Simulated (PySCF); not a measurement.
# C7H8OSi (SMILES C1=C[C@H]2C=C[Si@H](C=C2)O1) at SCAN0/3-21G

What is the vertical ionisation energy of C7H8OSi at SCAN0/3-21G? Input form: an ASE script.

Program for the calculation: PySCF 2.14.0.

5 further runs of the same task are left out: 2 that didn't finish, 3 set aside as unsound or not needed.

## (1) The system as given

The species is C7H8OSi (17 atoms), meant as a singlet with charge 0. As SMILES, `C1=C[C@H]2C=C[Si@H](C=C2)O1`. Geometry: relaxed at GFN2-xTB.

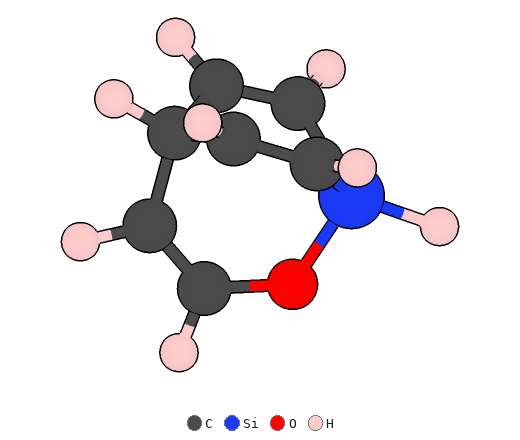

The structure, seen from a chosen angle (carbon dark grey, silicon blue, oxygen red, hydrogen pink).

## (2) The energy at SCAN0/3-21G

File start.xyz:

```xyz
17

C     -0.712480    -1.787710     0.000000
C     -1.463190    -0.692980     0.000000
C     -0.974110     0.746540     0.000000
C     -0.182880     0.993460     1.262520
C      1.043590     0.513140     1.431360
Si     1.636060    -0.553320     0.000000
C      1.043590     0.513140    -1.431360
C     -0.182880     0.993460    -1.262520
O      0.632490    -1.869280     0.000000
H     -1.174010    -2.769640     0.000000
H     -2.533590    -0.830010     0.000000
H     -1.852770     1.397450     0.000000
H     -0.688340     1.569390     2.028920
H      1.581610     0.700160     2.348370
H      2.933610    -1.193370     0.000000
H      1.581610     0.700160    -2.348370
H     -0.688340     1.569390    -2.028920
```

File input.py:

```python
import pyscf.grad
from pyscf import gto, dft
from pyscf.pbc.tools.pyscf_ase import PySCF, ase_atoms_to_pyscf
from ase.io import read

atoms = read('start.xyz')

system = gto.Mole()
system.atom = ase_atoms_to_pyscf(atoms)
system.max_memory = 9920
system.verbose = 3
system.basis = '3-21g'
system.build()

mf = dft.RKS(system)
mf.xc = 'scan0'
atoms.calc = PySCF(method=mf)

e_ev = atoms.get_potential_energy()
print('energy %.6f eV' % e_ev)
```

Launch:

```
$ OMP_NUM_THREADS=8 python input.py
```

Standard output:

```text
converged SCF energy = -632.607853414346
energy -17214.136499 eV
```

Run time: 12 s. Hardware: 8 threads of Arm Neoverse N1, shared host; peak memory 0.61 GiB.

## (3) The doublet cation

start.xyz is that of step 2.

File input.py:

```python
import pyscf.grad
from pyscf import gto, dft
from pyscf.pbc.tools.pyscf_ase import PySCF, ase_atoms_to_pyscf
from ase.io import read

atoms = read('start.xyz')

mol = gto.M(
    atom=ase_atoms_to_pyscf(atoms),
    verbose=3,
    charge=1,
    basis='3-21g',
    spin=1,
    max_memory=9920,
)

ks = dft.UKS(mol, xc='scan0')
atoms.calc = PySCF(method=ks)

e_ev = atoms.get_potential_energy()
print('energy %.6f eV' % e_ev)
```

Launch:

```
$ OMP_NUM_THREADS=8 python input.py
```

Standard output:

```text
WARN: HOMO -0.271931908978426 >= LUMO -0.271931908978424

converged SCF energy = -632.313923509476  <S^2> = 0.76361258  2S+1 = 2.0135666
energy -17206.138258 eV
```

It took 33 s on 8 threads of Arm Neoverse N1, shared host; peak memory 0.59 GiB.

## (4) Summary of results

At SCAN0/3-21G:

```
                                          quantity          value
                     singlet C7H8OSi: total energy  -632.60785 Eh
                    singlet C7H8OSi: dipole moment         1.60 D
                      singlet C7H8OSi: HOMO energy       -6.15 eV
                      singlet C7H8OSi: LUMO energy       -0.44 eV
                    singlet C7H8OSi: HOMO–LUMO gap        5.71 eV
                      doublet cation: total energy  -632.31392 Eh
doublet cation: HOMO energy (highest over α and β)      -12.47 eV
 doublet cation: LUMO energy (lowest over α and β)       -9.87 eV
                              doublet cation: ⟨S²⟩          0.764
vertical ionisation energy (to the doublet cation)       7.998 eV
```

In words: The vertical ionisation energy comes to 8.00 eV (772 kJ/mol). −ε(HOMO) before ionisation, 6.15 eV, is 1.84 eV below this ionisation energy.
